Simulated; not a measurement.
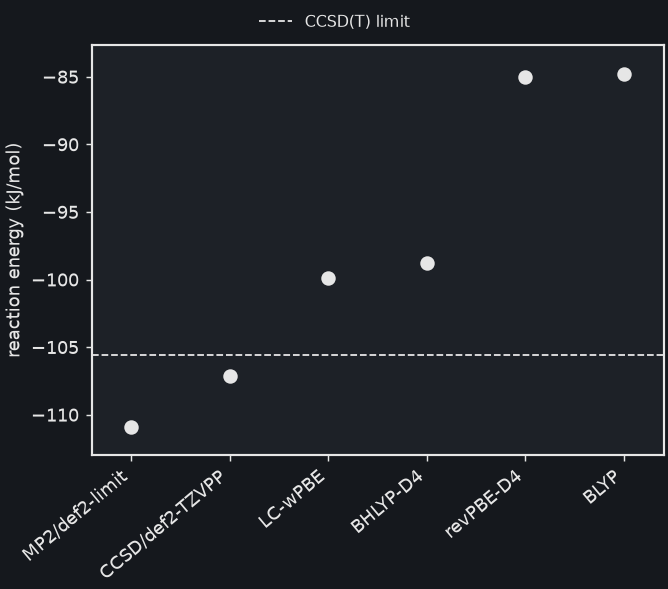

Electronic reaction energy of C₂H₄FI (CC(F)I) + H₂ ([H][H]) → C₂H₅I (CCI) + HF (F) (SMILES in brackets) at several levels (functionals in def2-TZVPP unless a basis is named), isolated molecules at PBE0-D4 triple-zeta geometries, minima by their frequencies, no zero-point or thermal terms. The line is frozen-core CCSD(T) at the basis limit (MP2 extrapolated from triple and quadruple zeta, plus CCSD(T) less MP2 in a smaller set). No dispersion term is added to LC-wPBE and BLYP. The distance of CCSD/def2-TZVPP to the limit includes basis error. Core potentials past Kr.

> What do zero-point energy and temperature add?

Zero-point change 18.5 kJ/mol; at 298.15 K and 1 bar the CCSD(T) limit plus thermal terms gives an enthalpy of reaction of −88.7 and a free energy of −96.1 kJ/mol (harmonic PBE0-D4 modes, ideal gas).

> Give the values.

| level | kJ/mol | less CCSD(T) limit |
| --- | --- | --- |
| MP2/def2-limit | −110.9 | −5.3 |
| CCSD/def2-TZVPP | −107.1 | −1.5 |
| LC-wPBE | −99.9 | 5.7 |
| BHLYP-D4 | −98.8 | 6.9 |
| revPBE-D4 | −85.0 | 20.6 |
| BLYP | −84.8 | 20.8 |
| CCSD(T) limit | −105.6 | 0.0 |

Note: outer-core shells are correlated without core-valence functions, which makes the correlated values less sure; spin-orbit coupling is left out, and with I it can shift these values.
